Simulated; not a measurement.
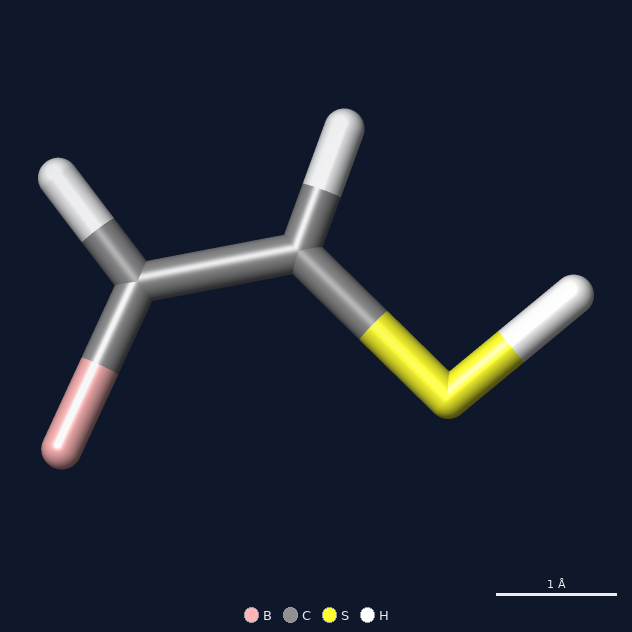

The picture comes from a calculation with the program.

Every bond is drawn as one stick, whatever its order.

What does the picture show?

It has 7 atoms: 2 carbon, 3 hydrogen, 1 boron and 1 sulfur (C₂H₃BS). This geometry has Cs symmetry. All atoms lie on one plane. Coordination: 2 C trigonal planar; 1 S bent.

Time and hardware: the run behind this (7 atoms in its input) took 13 s of wall time on 2 threads of Arm Neoverse V2. The host was shared with other jobs. The program was a development build.
